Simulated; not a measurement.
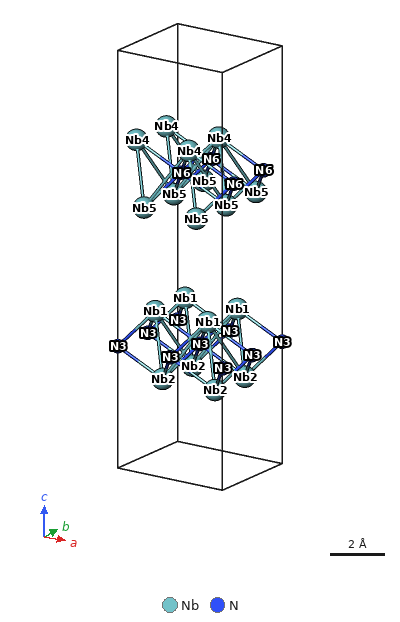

Figure 1. The structure as given in the input (ball-and-stick view of the 2 × 2 repeat of the cell, with the vacuum cut short, seen slightly off an axis; atoms are numbered from 1 in the order of the input). An atom can appear more than once, as a periodic image.

Run report: Nb2N, single-point calculation

System: Nb2N (slab, 6 atoms in the cell).
Method: DFT PBE+D3(BJ), scalar-relativistic, plane waves, PAW, PAW set soft_1, no spin polarisation.

Figures and captions count atoms from 1; the log counts them from 0 in places.

**The input**
```yaml
crystal:
  lattice:
    - [3.1149508373, 0.0, 0.0]
    - [-1.5574754186, 2.6976265566, 0.0]
    - [0.0, 0.0, 22.0289401711]
  atoms:
    - { symbol: Nb, position: [0.3333333333, 0.6666666667, 0.3070719714] }
    - { symbol: Nb, position: [0.6666666667, 0.3333333333, 0.2042767362] }
    - { symbol: "N", position: [0.0, 0.0, 0.2556743538] }
    - { symbol: Nb, position: [0.1666666667, 1.3333333333, 0.6073347182] }
    - { symbol: Nb, position: [0.5, 1.0, 0.504539483] }
    - { symbol: "N", position: [-0.1666666667, 0.6666666667, 0.5559371006] }
basis:
  ecutwfc: 420
kpoints:
  mp_grid: { grid: [12, 12, 1] }
hamiltonian:
  xc: pbe
  pseudopotentials: { kind: paw, paw: { folder: soft_1 } }
  dispersion: d3bj
scf:
  occupations: { method: gaussian, width: 0.1 }
output:
  forces: true
  eigenvalues: true
  write_density: true
  write_potential: true
  elf: true
  volumetric_format: npy
efield:
  axis: 3
  dipole_correction: true
  ramp_width: 0.04
```

Machine: 1 thread of Arm Neoverse V2, 24 GiB of memory available, shared host.

Launch command:
```bash
dft run input.yaml --threads 1 --pin off --max-ram 3072MiB --backend cpu --events-out ev --progress --plain --runs-dir out
```

**What the program printed**
```
Engine: dft, aarch64-unknown-linux-gnu
Pseudopotentials: kind: paw
Pseudopotential: Nb, paw, valence charge 13, recommended cutoff 420 eV (normal), [file]
Pseudopotential: N, paw, valence charge 5, recommended cutoff 420 eV (normal), [file]
Functional definition: PBE
  parameter kappa = 0.804
  parameter beta = 0.06672455060314922
  exchange = pbe_x(kappa = kappa, mu = beta*pi^2/3)
  correlation = pbe_c(beta = beta)
Crystal: 6 atoms, lattice volume = 185.109 Å³
Basis set: ecut = 420 eV, 3577 PW (Γ), exchange–correlation on 48×48×300 points (8 copies of the dense FFT grid, shifted against one another)
Bands: 38, of which v1, the nominal top of the filled ones, is band 31 counted from 1 (30 counted from 0)
Symmetry: 2 space group operations
k-points: 43 of 144 (time reversal used)
Non-local potential: Nb, projectors of the file, l = 0: 3, l = 1: 2, l = 2: 2, l = 3: 1
Non-local potential: N, projectors of the file, l = 0: 2, l = 1: 2, l = 2: 1
PAW form: soft (Blöchl's): semilocal exchange-correlation on the pseudo side does not see the compensation charge
PAW one-centre angular grid: Nb, 590 points (default); XC on 64 Gauss nodes
PAW one-centre angular grid: N, 110 points (default); XC on 64 Gauss nodes
Initial density: superposition of atomic densities (neutral atoms: chi_scale 0, normalization atom)
Initial wavefunctions: pseudopotential atomic-orbital guess
Functional: x = pbe(κ = 0.804, μ = 0.2195149727645171), c = pbe(β = 0.06672455060314922)
SCF iter   1: F=—  HF=-18988.099435 eV  |F-HF|=—  |Δ(HF+E_count)|=         —  Δρ=1.11e-1  dr2=3.92e1  ethr=3.10e-3  p=-0.000 e·Å  D=-5.22e-7 V/Å  ΔV_dip=0.00 eV  dr2_dipole=2.93e-6  V_vac-E_F(+/−)=5.75/5.75 eV  ⟨swp⟩=7.8  Hψ=8153  notcnv=0
efield: sawtooth ramp at fractional position 0.8858 (placed from the atoms, in the widest stretch of the axis that holds none; the zero of the levels goes with the place), width 0.0400; the density the first Hamiltonian is built on has a dipole p = -0.000 e·Å; the dipole correction subtracts the counter field D = -5.22e-7 V/Å, which shifts the + side's vacuum level by +0.00 eV against the − side's; the planar-averaged density in the ramp window peaks in size at 4.0e-6 e/Å³
preconditioner: auto → LDOS  [metal: Δε(μ)=0.017 eV  Ē_g=6.571 eV  σ=0.100 eV  W_gap=0.09  n_scr=14 (ndim 8)  ℏωp=13.9 eV  f_vac=0.410  D(μ)=5.67/eV (n_scr^D=34)  β→1.0]
SCF iter   2: F=—  HF=-18979.436809 eV  |F-HF|=—  |Δ(HF+E_count)|=    8.66e0  Δρ=3.37e-2  dr2=3.24e0  ethr=3.10e-3  p=0.000 e·Å  D=3.23e-4 V/Å  ΔV_dip=-0.01 eV  dr2_dipole=6.78e-4  V_vac-E_F(+/−)=5.04/5.05 eV  ⟨swp⟩=4.3  Hψ=4568  notcnv=0  defer=51
SCF iter   3: F=—  HF=-18979.431468 eV  |F-HF|=—  |Δ(HF+E_count)|=   5.34e-3  Δρ=1.70e-2  dr2=9.61e-1  ethr=3.10e-3  p=0.000 e·Å  D=1.45e-4 V/Å  ΔV_dip=-0.00 eV  dr2_dipole=2.43e-4  V_vac-E_F(+/−)=4.61/4.61 eV  ⟨swp⟩=3.2  Hψ=3269  notcnv=0  defer=51
SCF iter   4: F=—  HF=-18979.233585 eV  |F-HF|=—  |Δ(HF+E_count)|=   1.98e-1  Δρ=3.06e-3  dr2=3.01e-2  ethr=1.55e-3  p=0.000 e·Å  D=2.36e-4 V/Å  ΔV_dip=-0.01 eV  dr2_dipole=1.92e-6  V_vac-E_F(+/−)=4.60/4.61 eV  ⟨swp⟩=3.1  Hψ=3832  notcnv=0  defer=56
SCF iter   5: F=—  HF=-18979.232728 eV  |F-HF|=—  |Δ(HF+E_count)|=   8.57e-4  Δρ=8.13e-4  dr2=1.53e-3  ethr=4.85e-5  p=0.000 e·Å  D=9.00e-6 V/Å  ΔV_dip=-0.00 eV  dr2_dipole=3.73e-6  V_vac-E_F(+/−)=4.62/4.62 eV  ⟨swp⟩=2.4  Hψ=2529  notcnv=0  defer=56
SCF iter   6: F=—  HF=-18979.233334 eV  |F-HF|=—  |Δ(HF+E_count)|=   6.06e-4  Δρ=2.05e-4  dr2=7.27e-5  ethr=2.46e-6  p=0.000 e·Å  D=5.08e-5 V/Å  ΔV_dip=-0.00 eV  dr2_dipole=8.38e-7  V_vac-E_F(+/−)=4.59/4.59 eV  ⟨swp⟩=2.4  Hψ=2962  notcnv=0  defer=56
SCF iter   7: F=—  HF=-18979.233263 eV  |F-HF|=—  |Δ(HF+E_count)|=   7.15e-5  Δρ=7.19e-5  dr2=2.60e-5  ethr=1.17e-7  p=-0.000 e·Å  D=-2.09e-5 V/Å  ΔV_dip=0.00 eV  dr2_dipole=9.37e-10  V_vac-E_F(+/−)=4.58/4.58 eV  ⟨swp⟩=2.7  Hψ=3217  notcnv=0  defer=56
SCF iter   8: F=—  HF=-18979.233262 eV  |F-HF|=—  |Δ(HF+E_count)|=   1.20e-6  Δρ=1.83e-5  dr2=6.29e-7  ethr=4.20e-8  p=0.000 e·Å  D=3.04e-6 V/Å  ΔV_dip=-0.00 eV  dr2_dipole=1.86e-10  V_vac-E_F(+/−)=4.58/4.58 eV  ⟨swp⟩=3.0  Hψ=2957  notcnv=0  defer=56
SCF iter   9: F=—  HF=-18979.233262 eV  |F-HF|=—  |Δ(HF+E_count)|=   2.82e-7  Δρ=5.86e-6  dr2=1.36e-7  ethr=1.61e-10  p=-0.000 e·Å  D=-2.88e-6 V/Å  ΔV_dip=0.00 eV  dr2_dipole=1.94e-9  V_vac-E_F(+/−)=4.58/4.58 eV  ⟨swp⟩=21.4  Hψ=16857  notcnv=0
SCF iter  10: F=-18979.233262 eV  HF=-18979.233262 eV  |F-HF|=5.70e-9  |Δ(HF+E_count)|=   1.62e-8  Δρ=2.40e-6  dr2=1.63e-8  ethr=1.61e-10  p=0.000 e·Å  D=1.40e-6 V/Å  ΔV_dip=-0.00 eV  dr2_dipole=1.43e-11  V_vac-E_F(+/−)=4.58/4.58 eV  ⟨swp⟩=11.4  Hψ=12822  notcnv=0
WARN: efield: at this solve's end the planar-averaged density reaches 1.18e-5 e/Å³ inside the ramp window [0.8404, 0.9712] (bound 1e-5 e/Å³), and -4.07e-6 e/Å³ on another of its planes; the window's nearer edge stands 5.13 Å from this solve's nearest atom along the axis. Its work functions, free energy, forces, stress, dipole, levels and responses can be off, and this figure does not tell by how much. A short vacuum, a low `basis.ecutwfc` or `basis.ecutrho_ratio` and negative occupations (`scf.occupations.method`) can put density there. See the manual's quickstart, § The vacuum guard
SCF 1 converged in 10 iterations: F = -18979.233262 eV  dr2 = 1.63e-8
  greatest PAW one-centre occupation: 0.998 electrons in one spin orbital (limit 2), on the Nb atom at site 1 (counted from 0), in its partial waves of l = 0
```

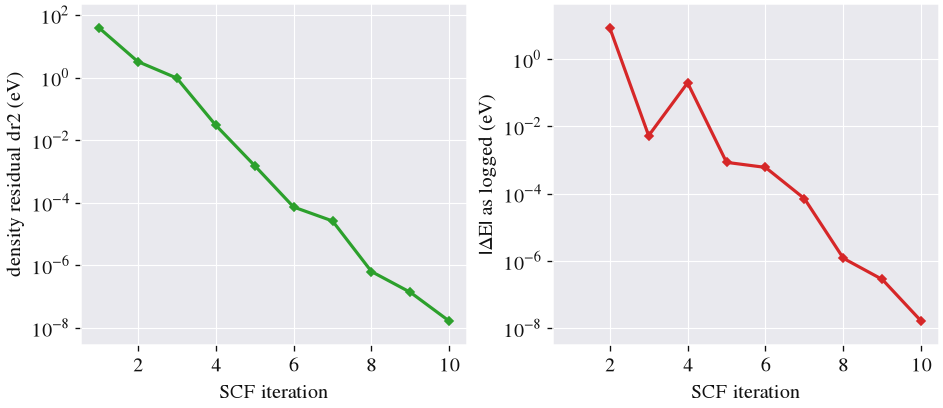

Figure 2. Convergence of the self-consistent field: density residual dr2 and size of the energy change against the SCF iteration. The residual falls at every step.

```
WARN: The output density's exchange-correlation potential varies sharply where the density is thin. Do not read a vacuum level from v_tot or v_xc, or from such a field of the output density. On a cell that repeats whose density bears no net charge and no dipole along the vacuum's axis use v_es (v_loc + v_h of the components); under efield.dipole_correction with no amplitude use v_es + v_field, which holds any external_charges[].barrier, or the levels of the report's work_function block, which leave it out; under a non-zero efield.amplitude the vacuum is tilted and has no level; on a cell that repeats and bears such a dipole with no correction it is tilted too, and efield.dipole_correction with no amplitude gives each side of its ramp a level where efield: is served; in a cell that repeats whose density bears a net charge (total_charge, or a fill off its count) it is curved and has none; of a slab under crystal.periodic whose density bears no net charge use v_es, which has a level on each side, short of where the two are joined; of another it falls or rises all the way out and has none; of a slab beside external_charges read slab_vacuum_level instead, which it has where they leave it neutral. The grid or the basis barely resolves most such structure, and the values can differ between equally converged runs; as a rule a tighter scf.convergence.dr2_threshold does not remove it. Where the density itself ripples (under the LDA too) a higher basis.ecutwfc lessens it. The files hold the spikes' plane waves up to the density's cutoff. Files: v_tot_of_output_density and the like, and their columns of v_z.tsv (output.write_potential); v_xc_of_output_density and the like, and their columns of v_comp_z.tsv (output.write_potential_components). Measured: with its Gaussian average of σ = 0.25 Å subtracted twice, the exchange-correlation potential is over 0.1 eV at 2157 of the grid points where the equally averaged density (valence and model cores) is under 1e-3 e/Å³, and 0.701 eV at the most among them, at an averaged density of 8.9e-7 e/Å³. The input density's (outcome.potential() and, of a run that writes arrays, v_tot and v_xc) is over 0.1 eV, so measured, at 1129 points of its own thin density, 0.672 eV at the most. See output.write_potential in the manual, Limitations
SCF converged after 10 iterations
Free energy (F): -18979.233262 eV
Harris-Foulkes:  -18979.233262 eV  (|F-HF|=5.70e-9)
Internal energy: -18979.212764 eV  (E = F + TS)
E sigma→0 (E₀):  -18979.223013 eV
Entropy (-TS):   -0.020498 eV (-3.416 meV/atom)
Fermi energy:    5.770722 eV
Dipole field:    D = -0.000004 V/Å  (p = -0.000004 e·Å, saw-weighted, corrected)
Work function:   Φ+ = 4.5799 eV   Φ− = 4.5799 eV
Levels:          The Fermi level and band energies are counted from a zero that moves with the ramp; work functions are not
Vacuum region:   at the solve's end the planar-averaged density reaches 1.18e-5 e/Å³ inside the ramp window [0.8404, 0.9712] (bound 1e-5 e/Å³), and -4.07e-6 e/Å³ on another of its planes
--- Per-component energies (eV) ---
  E_band       = -1010.095639
  E_kinetic    = 1748.050639
  E_local      = -36629.836776  (includes V_loc(G=0)·N_el)
  E_nonlocal   = 447.852791
  E_hartree    = 17441.481044
  E_xc         = -779.032393
  E_vxc        = -949.775879  (∫ρ·V_xc dr)
  E_paw        = -12583.823189  (= ΣΔE_a)
  E_vpaw       = -509.342538  (= ΣTr[D̂ρ^β])
  E_aug_tail   = 0.001898  (compensation charges beyond the density's cutoff)
  E_efield     = 0.000000  (sawtooth field / dipole correction)
  E_vefield    = 0.000000  (∫n·V_field dr)
  E_ewald      = 11378.281380
  E_disp       = -2.188160  (pairwise vdW)
  E_smearing   = -0.020498  (= −TS)
  E_closure    = 0.000000  (closes the sum)
  Σ components = -18979.233262   (vs F -18979.233262, Δ=0.00e0)
--- Forces (eV/Å), atoms counted from 1 ---
  atom   1  Nb    -0.00000000    -0.05304947     0.75481103
  atom   2  Nb     0.00000000     0.01191106    -0.09835439
  atom   3  N     -0.00000000    -0.03418263     0.09990350
  atom   4  Nb    -0.00000000    -0.01191116     0.09845457
  atom   5  Nb     0.00000000     0.05305043    -0.75490333
  atom   6  N      0.00000000     0.03418072    -0.09991176
  max |Σ_I F_I| component: 1.05e-6 eV/Å
--- Band table (eV; the first three rows and the last of 43) ---
  k-point 0: bands = ["-49.8433", "-49.8433", "-49.6837", "-49.6836", "-26.4973", "-26.4956", "-25.5859", "-25.5837", "-25.5630", "-25.5630", "-25.5629", "-25.5628", "-25.4458", "-25.4458", "-25.4456", "-25.4456", "-10.7231", "-10.7209", "-2.0161", "-2.0048", "-0.7367", "-0.7362", "-0.7358", "-0.7356", "3.4455", "4.2585", "4.5766", "4.8223", "4.8230", "4.8248", "4.8277", "5.0695", "5.0700", "6.5787", "6.7294", "6.7309", "6.7321", "6.7334"]
  k-point 1: bands = ["-49.8353", "-49.8352", "-49.6804", "-49.6804", "-26.4849", "-26.4833", "-25.6597", "-25.6587", "-25.5830", "-25.5830", "-25.5475", "-25.5463", "-25.4843", "-25.4842", "-25.4475", "-25.4475", "-10.6912", "-10.6892", "-1.8637", "-1.8531", "-0.8566", "-0.8499", "-0.7024", "-0.7020", "3.5824", "4.3297", "4.3530", "4.5100", "4.7395", "4.9493", "4.9556", "5.1252", "5.1352", "5.9706", "6.2942", "6.6653", "6.6775", "6.9353"]
  k-point 2: bands = ["-49.8129", "-49.8128", "-49.6720", "-49.6720", "-26.4538", "-26.4524", "-25.8129", "-25.8122", "-25.6331", "-25.6331", "-25.5947", "-25.5943", "-25.5418", "-25.5407", "-25.4574", "-25.4573", "-10.6167", "-10.6155", "-1.5045", "-1.4941", "-1.0610", "-1.0475", "-0.6226", "-0.6223", "3.5908", "3.7144", "3.9724", "4.5989", "4.6852", "4.9551", "5.2364", "5.2950", "5.3047", "5.9163", "6.3217", "6.7428", "6.7577", "7.2117"]
  k-point 42: bands = ["-49.7052", "-49.7052", "-49.6522", "-49.6522", "-26.3917", "-26.3913", "-26.1844", "-26.1838", "-26.0626", "-26.0623", "-25.7408", "-25.7404", "-25.6709", "-25.6703", "-25.5790", "-25.5785", "-10.4572", "-10.4571", "-1.1974", "-1.1935", "-0.8461", "-0.8344", "-0.2297", "-0.2293", "3.4309", "3.4495", "3.9344", "3.9970", "4.7978", "4.9603", "5.7212", "6.1035", "6.8462", "7.1251", "7.3447", "7.6135", "8.0944", "8.2080"]
```

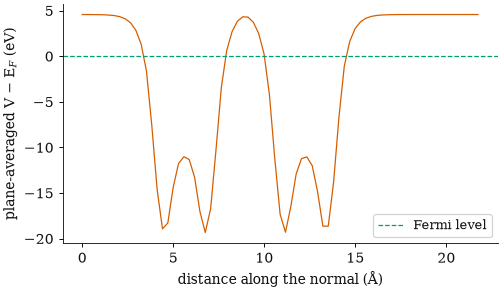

Figure 3. Plane average of the electrostatic potential energy of an electron across the cell, from the Fermi level. The vacuum level lies 4.58 eV above the Fermi level.

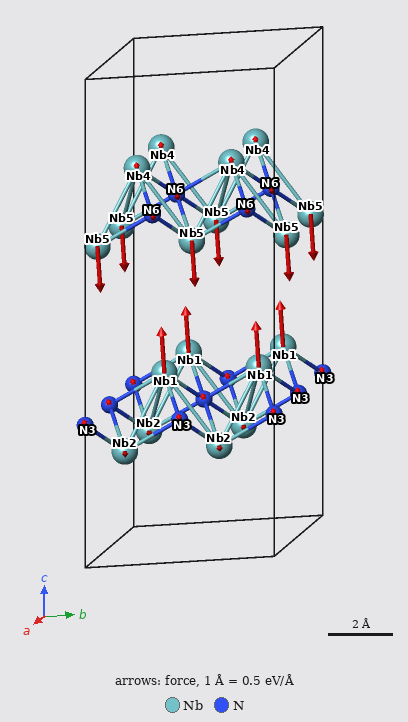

Figure 4. Forces on the atoms as red arrows (ball-and-stick view of the 2 × 2 repeat of the cell, with the vacuum cut short, seen slightly off an axis; atoms are numbered from 1 in the order of the input). The largest act on Nb1, Nb5 (0.76 eV/Å). The geometry is not a stationary point of this energy.

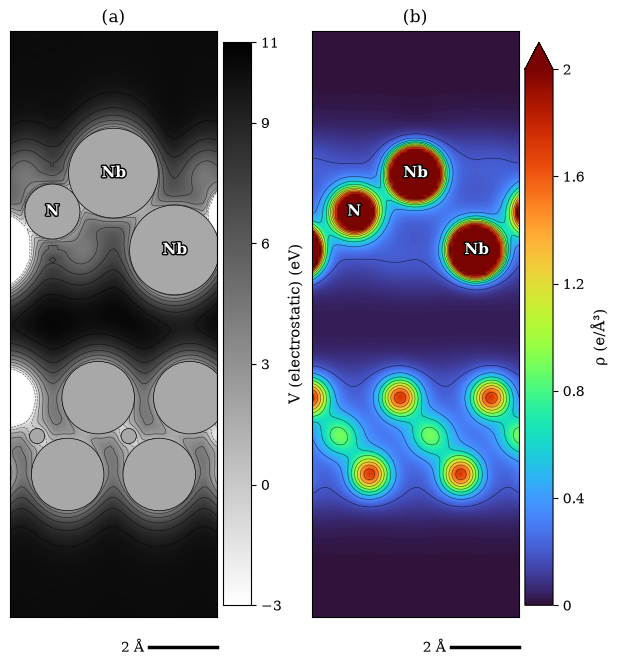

Figure 5. (a) electrostatic potential (local pseudopotential plus Hartree) felt by an electron; (b) valence pseudo-density on the (110) plane of the calculation cell, a cut from vacuum to vacuum. Grey discs, where drawn, cover atomic cores. The section cuts through Nb and N sites. Nb–N (2.13 Å): ρ at the midpoint is about 0.67 e/Å³. Nb–Nb (2.89 Å): ρ at the midpoint is about 0.3 e/Å³. The density dies away to nearly zero in the vacuum. The fields are those of the smooth PAW valence density.

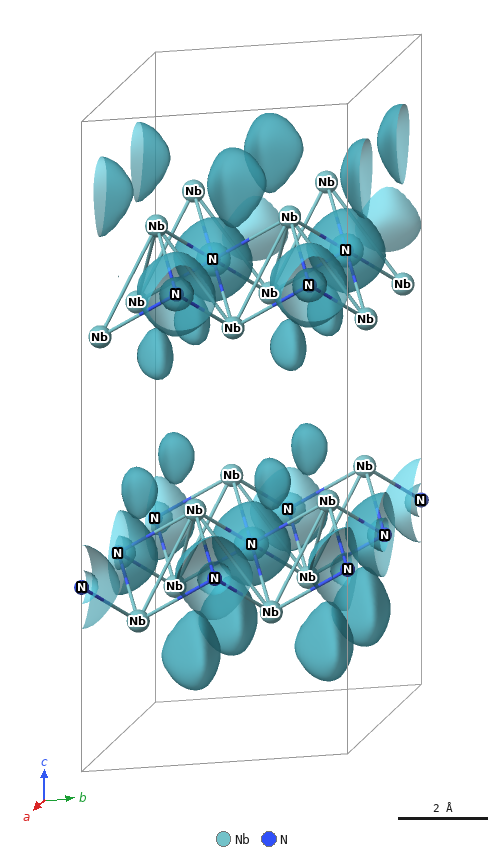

Figure 6. Isosurface of the electron localisation function at 0.6 (cyan), seen slightly off an axis. Only the valence region is drawn (cores and ρ < 0.01 e/Å³ removed). Sticks mark near contacts. Profiles from the grid: Nb–N (2.13 Å): the ELF peaks at about 0.80 in the valence shell of N, 0.6 Å from its nucleus, and drops to about 0.20 between the two atoms (no shared pair; the contact is polar). Nb–Nb (2.89 Å): the ELF is about 0.25 at the midpoint (no shared electron pair).

**Summary**

| quantity | value |
| --- | --- |
| outcome | converged |
| electrons treated | 62 |
| free energy | −18979.2333 eV |
| work function, top face | 4.58 eV |
| work function, bottom face | 4.58 eV |
| Fermi energy | 5.771 eV |
| gap on the k-point mesh | none (metallic) |
| work function (upper face) | 4.58 eV |
| largest force (length of the vector) | 0.757 eV/Å |
| wall time | 39 s |
| peak memory | 0.49 GiB |

The program warns: the density in the vacuum is higher than it should be, so vacuum levels may be off; the exchange-correlation potential is rough where the density is thin.
